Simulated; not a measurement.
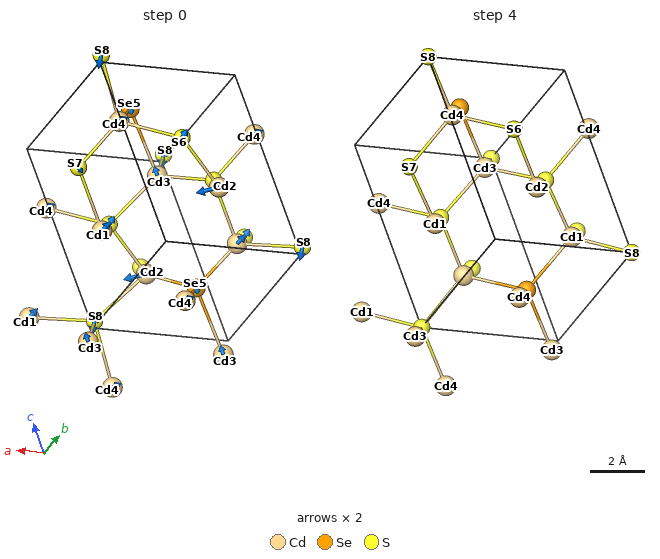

The structure of solid Cd$_{4}$SeS$_{3}$ (a generated structure, set up in P1) (coarse preliminary run) before (left) and after (right) a relaxation, at one scale. The blue arrows give the displacements (the part carried along by the change of the cell is left out), 2 times their true length.

The picture is a ball-and-stick view of the cell of the calculation, reduced to other axes, seen from a free direction. Lengths and directions refer to the drawn axes.

Level of theory: DFT PBE, scalar-relativistic, plane waves, PAW. Set-up: plane-wave cutoff 420 eV; k-point mesh 4 × 4 × 4; occupations gaussian; smearing width 0.1 eV; no spin polarisation; cell and atoms relaxed; force threshold 0.025 eV/Å; at most 60 steps.

### Summarise the run.

The atom that moves furthest relative to the cell is Cd2 (0.45 Å roughly along [1 −1 0]). Largest moves by element: Cd 0.45 Å, S 0.28 Å, Se 0.14 Å. Cell: a 5.984 → 5.997 Å (+0.2 %), b 5.999 → 5.990 Å (−0.1 %), c 7.214 → 7.340 Å (+1.7 %), α 66.4° → 65.8°, β 66.1° → 65.9°, γ 88.9° → 89.9°. Volume +0.7 %. Near-neighbour distances that change, for instance: Cd2–Se5 2.196 → 2.664 Å, Cd1–Se5 2.305 → 2.666 Å, Cd4–Se5 2.899 → 2.665 Å, Cd4–S7 2.343 → 2.574 Å. Bond angles that change, for instance: S6–Cd2–S8 91.3° → 110.8°, Cd1–S8–Cd2 125.1° → 106.6°, Cd2–S6–Cd4 123.8° → 109.1°. Within 0.06 Å the space group is P1 at the start and I-42m at the end; at a tighter tolerance it can be lower. Over 3 accepted moves (4 points after the start) the energy falls by 2.086 eV per cell of the calculation. The largest force component goes from 5.4 to 0.01 eV/Å. Pressure: 4.12 GPa at the start and 0.02 GPa at the end. At 1 point the geometry stayed and the basis and grid were re-selected for the new cell (energy shift of 0.3 meV per cell of the calculation at most each time). The run took 56 s on 4 threads of Arm Neoverse V2, on a shared host, peak memory 0.85 GiB.
